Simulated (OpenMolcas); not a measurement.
**COS: single-point calculation (part 1 of 2)**

System: COS, SMILES O=C=S.
Method: CASPT2/ANO-R1, sfX2C (OpenMolcas 26.06).

The geometry comes from this level: GFN2-xTB.

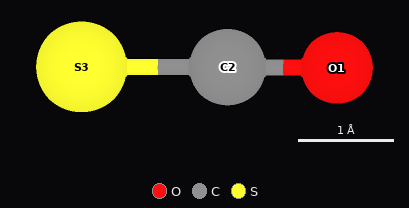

**Figure 1.** The structure (ball-and-stick view, seen on its broad side; atoms are numbered from 1 in the order of the input). Bond lengths as drawn: C–O 1.15 Å and C–S 1.54 Å.

### Input file
```
&GATEWAY
  Coord
  3
  bohr
  O      1.73418277     1.29007823     1.09520967
  C      0.17525320     0.12528884     0.11026552
  S     -1.90943597    -1.41536707    -1.20547519
  Basis=ANO-R1
  Group=NoSym

&SEWARD

&RASSCF
  FileOrb=$CurrDir/step2.RasOrb
  Spin=1
  Nactel=4 0 0
  Inactive=13
  Ras2=4
  OrbListing=Few
  OrbAppear=Compact

&CASPT2
  IPEA=0.15
  Sig1=0.2
  Properties
```

Run on 1 thread of AMD EPYC (Zen 3), 192 GiB of memory available, shared host.

Launched with:
```bash
export MOLCAS_MEM=1860
pymolcas step3.inp > step3.log
```

### What the program printed
```
--- Start Module: gateway ---

                                              &GATEWAY

                       available to each process: 1.9 GB of memory, 1 thread

++    Symmetry information:
      ---------------------

                    Character Table for C1

                             E
                    a        1  x, y, xy, Rz, z, xz, Ry, yz, Rx, I
--

++    Basis set information:
      ----------------------

      Basis set label: O.ANO-R...3S2P1D.

      Electronic valence basis set:
      ------------------
      Associated Effective Charge   8.000000 au
      Associated Actual Charge      8.000000 au
      Nuclear Model: Finite nucleus - Gaussian distribution
        Gaussian exponent, Xi/bohr**(-2):  5.86314E+08

      Shell  nPrim  nBasis  Cartesian Spherical Contaminant
         s      13       3        X
         p       8       2        X
         d       4       1                 X

      Basis set label: C.ANO-R...3S2P1D.

      Electronic valence basis set:
      ------------------
      Associated Effective Charge   6.000000 au
      Associated Actual Charge      6.000000 au
      Nuclear Model: Finite nucleus - Gaussian distribution
        Gaussian exponent, Xi/bohr**(-2):  6.80775E+08

      Shell  nPrim  nBasis  Cartesian Spherical Contaminant
         s      12       3        X
         p       7       2        X
         d       3       1                 X

      Basis set label: S.ANO-R...4S3P1D.

      Electronic valence basis set:
      ------------------
      Associated Effective Charge  16.000000 au
      Associated Actual Charge     16.000000 au
      Nuclear Model: Finite nucleus - Gaussian distribution
        Gaussian exponent, Xi/bohr**(-2):  4.04080E+08

      Shell  nPrim  nBasis  Cartesian Spherical Contaminant
         s      17       4        X
         p      11       3        X
         d       7       1                 X
--

++    Molecular structure info:
      -------------------------

                    ************************************************
                    **** Cartesian Coordinates / bohr, angstrom ****
                    ************************************************

     Center  Label                x              y              z                     x              y              z
        1      O1               1.734183       1.290078       1.095210              0.917690       0.682680       0.579560
        2      C2               0.175253       0.125289       0.110266              0.092740       0.066300       0.058350
        3      S3              -1.909436      -1.415367      -1.205475             -1.010430      -0.748980      -0.637910

                    ***************************************
                    *    InterNuclear Distances / bohr    *
                    ***************************************

               1 O1            2 C2            3 S3
    1 O1       0.000000
    2 C2       2.181080        0.000000
    3 S3       5.088078        2.907013        0.000000

                    *******************************************
                    *    InterNuclear Distances / angstrom    *
                    *******************************************

               1 O1            2 C2            3 S3
    1 O1       0.000000
    2 C2       1.154178        0.000000
    3 S3       2.692495        1.538325        0.000000

                    **************************************
                    *    Valence Bond Angles / degree    *
                    **************************************
                          Atom centers                 Phi
                      1 O1       2 C2       3 S3       179.72
--

            Nuclear Potential Energy             80.18787967 au

--- Stop Module: gateway /rc=_RC_ALL_IS_WELL_ ---

--- Start Module: seward ---

                                              &SEWARD

                       available to each process: 1.9 GB of memory, 1 thread

               SEWARD will generate:
                  Multipole Moment integrals up to order  2
                  Kinetic Energy integrals
                  Nuclear Attraction integrals (finite nuclei - Gaussian type)
                  One-Electron Hamiltonian integrals
                  Velocity integrals
                  Relativistic X2C integrals
                  Orbital angular momentum around ( -0.5204  -0.3854  -0.3285 )
                  Velocity quadrupole around ( -0.5204  -0.3854  -0.3285 )
                  Atomic mean-field integrals
                  Two-Electron Repulsion integrals

                   Integrals are discarded if absolute value <: 1.00E-14
                   Integral cutoff threshold is set to       <: 1.00E-16

            Nuclear Potential Energy             80.18787967 au

      Basis set specifications :
      Symmetry species         a
      Basis functions           46

--- Stop Module: seward /rc=_RC_ALL_IS_WELL_ ---
--- Module seward spent 3 seconds ---

--- Start Module: rasscf ---

                                              &RASSCF

                       available to each process: 1.9 GB of memory, 1 thread

      Header of the ONEINT file:
      --------------------------

      OrdInt status: non-squared

      Cartesian coordinates in angstrom:
      -----------------------------------------------------
      No.  Label        X            Y            Z
      -----------------------------------------------------
       1   O1         0.91769000   0.68268000   0.57956000
       2   C2         0.09274000   0.06630000   0.05835000
       3   S3        -1.01043000  -0.74898000  -0.63791000
      -----------------------------------------------------
      Nuclear repulsion energy =   80.18787967

++    Wave function specifications:
      -----------------------------

      Number of closed shell electrons          26
      Number of electrons in active shells       4
      Max number of holes in RAS1 space          0
      Max nr of electrons in RAS3 space          0
      Number of inactive orbitals               13
      Number of active orbitals                  4
      Number of secondary orbitals              29
      Spin quantum number                      0.0
      State symmetry                             1
--

++    Orbital specifications:
      -----------------------

      Symmetry species                           1
                                                 a
      Frozen orbitals                            0
      Inactive orbitals                         13
      Active orbitals                            4
      RAS1 orbitals                              0
      RAS2 orbitals                              4
      RAS3 orbitals                              0
      Secondary orbitals                        29
      Deleted orbitals                           0
      Number of basis functions                 46
--

++    CI expansion specifications:
      ----------------------------

      Number of CSFs                            20
      Number of spin combinations               21
      Number of determinants                    36
      Number of root(s) required                 1
      Root chosen for geometry opt.              1
      CI root used                               1

      highest root included in the CI            1
      max. size of the explicit Hamiltonian     20
--

++    Optimization specifications:
      ----------------------------

      RASSCF algorithm: Conventional
      Maximum number of macro iterations       200
      Maximum number of SX iterations          100
      Threshold for RASSCF energy            1.000E-08
      Threshold for max MO rotation          1.000E-01
      Threshold for max BLB element          1.000E-04
      Level shift parameter                  5.000E-01
      Make Quasi-Newton update
--

      The MO-coefficients are taken from the file:
      step2.RasOrb
      Title: RASSCF average (pseudo-natural) orbitals

      Total molecular charge    0.00

      ************************************************************************************************************************
      *                                            Wave function control section                                             *
      ************************************************************************************************************************

                                         RASSCF iterations: Energy and convergence statistics
                                         ----------------------------------------------------

          iter iter root      energy       change     param      element    value   shift minimum  type update hh:mm:ss
 Nr of preliminary CI iterations:   1
        1   1    5    1  -511.54753210    0.00E+00   4.07E-05   10  38 1 -9.37E-06   0.00   0.00    SX    NO    0:00:00
        2   1    4    1  -511.54753210   -1.20E-09  -3.76E-05   11  20 1 -3.31E-06   0.00   0.00    SX    NO    0:00:00
        3   1    5    1  -511.54753210   -8.62E-10   3.48E-05   10  38 1 -3.54E-06   0.00   0.00    SX    NO    0:00:00
        4   1    4    1  -511.54753210   -7.43E-10  -3.21E-05   10  15 1 -2.76E-06   0.00   0.00    SX    NO    0:00:00
      Convergence after  4 iterations
        5   1    4    1  -511.54753210   -6.13E-10  -3.21E-05   10  15 1 -2.55E-06   0.00   0.00    SX    NO    0:00:00

      ************************************************************************************************************************
                                                      Wave function printout:
                       occupation of active orbitals, and spin coupling of open shells (u,d: Spin up or down)
      ************************************************************************************************************************

      Note: transformation to natural orbitals
      has been made, which may change the order of the CSFs.

      printout of CI-coefficients larger than  0.05 for root  1
      energy=    -511.547532
      conf/sym  1111     Coeff  Weight
             1  2200  -0.98003 0.96045
             6  2020   0.10221 0.01045
            10  udud  -0.08990 0.00808
            14  0202   0.10221 0.01045
            15  uudd  -0.09714 0.00944

      Natural orbitals and occupation numbers for root  1
      sym 1:   1.959797   1.959796   0.040204   0.040203

      ************************************************************************************************************************
      *                                                    Final results                                                     *
      ************************************************************************************************************************

++    Final optimization conditions:
      ------------------------------

      Average CI energy                            -511.54753210
      RASSCF energy for state  1                   -511.54753210
      Super-CI energy                                -0.00000000
      RASSCF energy change                           -0.00000000
      Max change in MO coefficients               3.398E-05
      Max non-diagonal density matrix element    -3.211E-05
      Maximum BLB matrix element                 -2.549E-06
      (orbital pair  10,  15 in symmetry   1)
      Norm of electronic gradient            7.522E-06
--

      Final state energy(ies):
      ------------------------

::    RASSCF root number  1 Total energy:   -511.54753210

++    Molecular orbitals:
      -------------------

      Pseudonatural active orbitals and approximate occupation numbers

      MOLECULAR ORBITALS FOR SYMMETRY SPECIES 1: a

      INDEX  ENERGY  OCCUPATION COEFFICIENTS ...
          1  -92.2619    2.0000
                29 S3     1s     ( 0.9987)
          2  -20.6808    2.0000
                 1 O1     1s     ( 1.0001)
          3  -11.4099    2.0000
                15 C2     1s     ( 0.9999)
          4   -9.0254    2.0000
                30 S3     2s     ( 0.9989)
          5   -6.6588    2.0000
                33 S3     2px    ( 0.7175)  36 S3     2py    ( 0.5294)  39 S3     2pz    ( 0.4528)
          6   -6.6530    2.0000
                33 S3     2px    (-0.4944)  39 S3     2pz    ( 0.8663)
          7   -6.6530    2.0000
                33 S3     2px    ( 0.4907)  36 S3     2py    (-0.8454)  39 S3     2pz    ( 0.2109)
          8   -1.5141    2.0000
                 2 O1     2s     ( 0.7414)   4 O1     2px    (-0.1270)  16 C2     2s     ( 0.2701)  18 C2     2px    ( 0.1147)

          9   -1.0869    2.0000
                 2 O1     2s     (-0.1918)  16 C2     2s     ( 0.3547)  18 C2     2px    (-0.1897)  20 C2     2py    (-0.1407)
                22 C2     2pz    (-0.1198)  31 S3     3s     ( 0.6419)  34 S3     3px    ( 0.1116)
         10   -0.7869    2.0000
                 2 O1     2s     ( 0.4461)   4 O1     2px    ( 0.5173)   6 O1     2py    ( 0.3839)   8 O1     2pz    ( 0.3266)
                16 C2     2s     (-0.1992)  31 S3     3s     ( 0.3119)
         11   -0.6246    2.0000
                 4 O1     2px    ( 0.1630)   6 O1     2py    ( 0.1212)   8 O1     2pz    ( 0.1029)  16 C2     2s     ( 0.2672)
                18 C2     2px    (-0.1638)  19 C2     3px    ( 0.1067)  20 C2     2py    (-0.1228)  22 C2     2pz    (-0.1035)
                31 S3     3s     (-0.5741)  34 S3     3px    ( 0.4247)  37 S3     3py    ( 0.3132)  40 S3     3pz    ( 0.2680)

         12   -0.4683    2.0000
                18 C2     2px    (-0.1782)  22 C2     2pz    ( 0.3123)  34 S3     3px    (-0.4040)  40 S3     3pz    ( 0.7077)
```

The OpenMolcas run behind this (3 atoms in its input) took 6.6 s (wall time) on one thread of AMD EPYC 7R43 (Zen 3). The machine was shared with other jobs.
